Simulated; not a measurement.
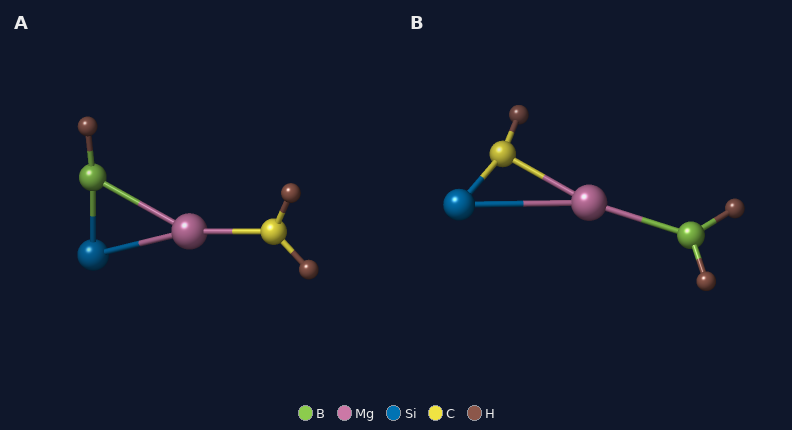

2 stationary structures of one formula. Geometries: PBE0-D4/def2-TZVP. Electronic energies: B3LYP-D4/def2-TZVPP, without zero-point energy. No frequency run is at hand to confirm each as a minimum. Each is one conformer, not always the lowest.

### Which structure is the most stable?

B is lowest (Cs); A lies 1.808 eV above it (Cs).

Give E(B) − E(A) in eV at these levels too: RHF-CCSD(T) (frozen core)/def2-TZVPP; PBE0-D4/def2-TZVPP; PBE-D4/def2-TZVPP; ωB97M-V/def2-TZVPP; PBE0-D4/def2-TZVP; B3LYP-D4/def2-TZVPP; r2SCAN-D4/def2-TZVPP.

| level | E(B) − E(A) (eV) |
| --- | --- |
| RHF-CCSD(T) (frozen core)/def2-TZVPP | −0.686 |
| PBE0-D4/def2-TZVPP | −1.845 |
| PBE-D4/def2-TZVPP | −1.317 |
| ωB97M-V/def2-TZVPP | −2.670 |
| PBE0-D4/def2-TZVP | −1.848 |
| B3LYP-D4/def2-TZVPP | −1.808 |
| r2SCAN-D4/def2-TZVPP | −1.546 |

Run times: 14 timed runs behind this (inputs of 7 atoms) took 2.2 s to 2.5 min of wall time each (median 8 s), on 2 threads of Arm Neoverse V2. The hosts were shared, so the times are rough. The program was a development build.
